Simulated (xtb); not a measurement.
# GFN1-xTB run of C3H11NSi (SiHMe2(NHMe))

Aim: the vertical ionisation energy of C3H11NSi (SiHMe2(NHMe)) at GFN1-xTB, from 2 runs. 

Program for the calculation: xtb 6.7.1.

15 further runs of the same task are left out: 15 set aside as unsound or not needed.

**1. The structure to begin with**

C3H11NSi: 16 atoms, total charge 0, spin state singlet. SMILES: `[H][Si](C)(C)NC`. The shape is that of a GFN2-xTB optimisation. This is one conformer, not always the lowest.

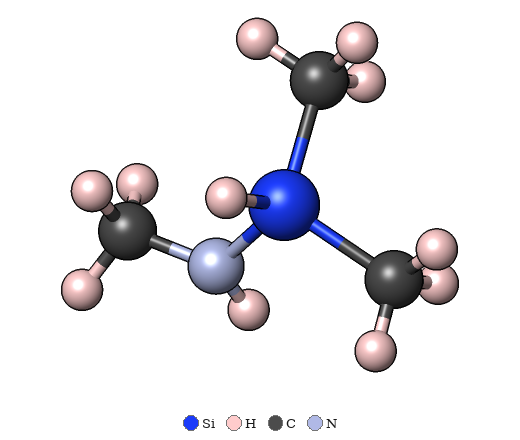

Viewed from a chosen angle; silicon blue, hydrogen pink, carbon dark grey, nitrogen light blue.

**2. Energy and gradient at GFN1-xTB**

The input, coord:

```
$coord angs
     0.4190400     0.2968400     0.3902500  Si
     0.4883600     0.3678200     1.8599800  H
     2.1434900     0.3554100    -0.3950300  C
     2.6557900     1.2683600    -0.1120700  H
     2.1010800     0.3282300    -1.4795300  H
     2.7535400    -0.4786100    -0.0660200  H
    -0.6352800     1.7574700    -0.2416900  C
    -0.2381000     2.7142800     0.0838000  H
    -1.6546800     1.6868500     0.1275100  H
    -0.6838900     1.7784500    -1.3279500  H
    -0.2199600    -1.2617800     0.0239200  N
    -1.5459400    -1.6862200     0.4016900  C
     0.1024400    -1.7329100    -0.8074400  H
    -1.5806000    -2.7728500     0.5090400  H
    -1.7955800    -1.2353800     1.3591800  H
    -2.3097000    -1.3859500    -0.3256200  H
$end
```

Started as:

```
$ xtb --gfn 1 --json --grad --parallel 1 -- coord > coord.out 2> xtb.err
```

The log of the run, shortened:

```text
* xtb version 6.7.1
[...]
          :  # basis functions                  48          :
[...]
          :  # electrons                        32          :
[...]
          :  Hamiltonian                  GFN1-xTB          :
[...]
          :  net charge                          0          :
          :  unpaired electrons                  0          :
[...]
   *** convergence criteria satisfied after 9 iterations ***
[...]
         ::                     SUMMARY                     ::
         :::::::::::::::::::::::::::::::::::::::::::::::::::::
         :: total energy             -17.355730668236 Eh    ::
         :: gradient norm              0.035322709621 Eh/a0 ::
         :: HOMO-LUMO gap              6.288467525978 eV    ::
         ::.................................................::
         :: SCC energy               -17.577940997708 Eh    ::
         :: -> electrostatic           0.018988415876 Eh    ::
         :: repulsion energy           0.227828904361 Eh    ::
         :: dispersion energy         -0.005618574888 Eh    ::
         :: halogen bond corr.         0.000000000000 Eh    ::
         :: add. restraining           0.000000000000 Eh    ::
         :: total charge               0.000000000000 e     ::
         :::::::::::::::::::::::::::::::::::::::::::::::::::::
[...]
        16        2.0000           -0.3909735             -10.6389 (HOMO)
        17                         -0.1598765              -4.3505 (LUMO)
[...]
     #   Z sym  total        # sym  WBO       # sym  WBO       # sym  WBO
 ---------------------------------------------------------------------------
     1  14 Si   4.620 --    11 N    1.268     3 C    1.040     7 C    1.027
                             2 H    0.929
     2   1 H    0.991 --     1 Si   0.929
     3   6 C    3.949 --     1 Si   1.040     6 H    0.947     4 H    0.947
                             5 H    0.944
     4   1 H    1.000 --     3 C    0.947
     5   1 H    1.000 --     3 C    0.944
     6   1 H    1.000 --     3 C    0.947
     7   6 C    3.948 --     1 Si   1.027     8 H    0.949     9 H    0.947
                            10 H    0.945
     8   1 H    1.000 --     7 C    0.949
     9   1 H    1.001 --     7 C    0.947
    10   1 H    1.001 --     7 C    0.945
[...]
          | TOTAL ENERGY              -17.355730668236 Eh   |
          | GRADIENT NORM               0.035322709621 Eh/α |
          | HOMO-LUMO GAP               6.288467525978 eV   |
           -------------------------------------------------
[...]
```

Standard error:

```text
normal termination of xtb
```

It took 0.059 s on 1 thread of Intel Xeon Platinum 8488C (Sapphire Rapids), shared host.

**3. The doublet cation**

coord is that of step 2.

Started as:

```
$ xtb coord -c 1 -u 1 --grad --json --gfn 1 > run.log
```

The log of the run, shortened:

```text
* xtb version 6.7.1
[...]
          :  # basis functions                  48          :
[...]
          :  # electrons                        31          :
[...]
          :  Hamiltonian                  GFN1-xTB          :
[...]
          :  net charge                          1          :
          :  unpaired electrons                  1          :
[...]
   *** convergence criteria satisfied after 16 iterations ***
[...]
         ::                     SUMMARY                     ::
         :::::::::::::::::::::::::::::::::::::::::::::::::::::
         :: total energy             -16.851837465753 Eh    ::
         :: gradient norm              0.046583023519 Eh/a0 ::
         :: HOMO-LUMO gap              7.068775576170 eV    ::
         ::.................................................::
         :: SCC energy               -17.074047795226 Eh    ::
         :: -> electrostatic           0.092238816321 Eh    ::
         :: repulsion energy           0.227828904361 Eh    ::
         :: dispersion energy         -0.005618574888 Eh    ::
         :: halogen bond corr.         0.000000000000 Eh    ::
         :: add. restraining           0.000000000000 Eh    ::
         :: total charge               1.000000000000 e     ::
         :::::::::::::::::::::::::::::::::::::::::::::::::::::
[...]
        16        1.1087           -0.6085404             -16.5592 (HOMO)
        17                         -0.3487677              -9.4905 (LUMO)
[...]
          | TOTAL ENERGY              -16.851837465753 Eh   |
          | GRADIENT NORM               0.046583023519 Eh/α |
          | HOMO-LUMO GAP               7.068775576170 eV   |
           -------------------------------------------------
[...]
```

Standard error:

```text
normal termination of xtb
```

Run time: 0.051 s. Hardware: 1 thread of Intel Xeon Platinum 8488C (Sapphire Rapids), shared host.

**4. Outcome**

At GFN1-xTB:

| quantity | value |
| --- | --- |
| singlet C3H11NSi: total energy | -17.35573 Eh |
| singlet C3H11NSi: dipole moment | 1.66 D |
| singlet C3H11NSi: HOMO energy | -10.64 eV |
| singlet C3H11NSi: LUMO energy | -4.35 eV |
| singlet C3H11NSi: HOMO–LUMO gap | 6.29 eV |
| singlet C3H11NSi: dispersion energy | -14.75 kJ/mol |
| singlet C3H11NSi: largest force on an atom | 0.932 eV/Å |
| doublet cation: total energy | -16.85184 Eh |
| doublet cation: HOMO energy (partly filled) | -16.56 eV |
| doublet cation: LUMO energy | -9.49 eV |
| doublet cation: dispersion energy | -14.75 kJ/mol |
| doublet cation: largest force on an atom | 1.601 eV/Å |
| vertical ionisation energy (to the doublet cation) | 13.712 eV |

The vertical ionisation energy comes to 13.71 eV (316 kcal/mol). The largest force (singlet C3H11NSi) is 0.93 eV/Å: the shape isn't a stationary point for this species at this level. No empirical shift is applied, and without it xTB methods put this difference several eV too high. Mulliken charges (singlet C3H11NSi) run from -0.42 on N11 to +0.29 on Si1. Mulliken charges (doublet cation) run from -0.26 on N11 to +0.43 on Si1.
